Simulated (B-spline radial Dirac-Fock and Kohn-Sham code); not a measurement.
Neutral samarium, N5 (4d5/2) edge at 129.0 eV. The calculation used the first Born approximation on oscillator strengths in a Dirac–Hartree–Slater potential with a Latter tail, continuum alone (no white lines or fine structure) (a radial B-spline solver).

What should this plot look like? Energy-differential cross section of an inner-shell edge in electron energy loss, for the beam voltage and collection angle in the key.

The spectrum shows a delayed maximum about 10 eV above the edge: 250 b/eV just above threshold, 410 b/eV at most and 28 b/eV 300 eV higher, for 60 kV, 10 mrad. Integrated over the first 100 eV that is 15100 b.

Here it is:

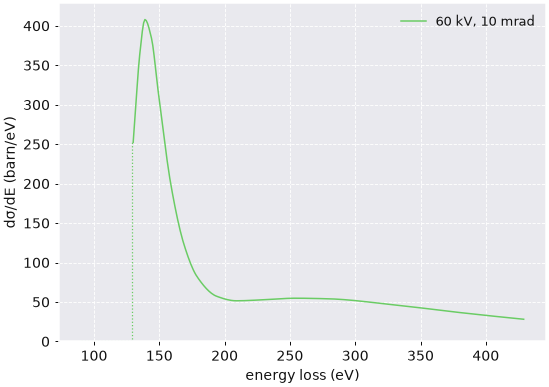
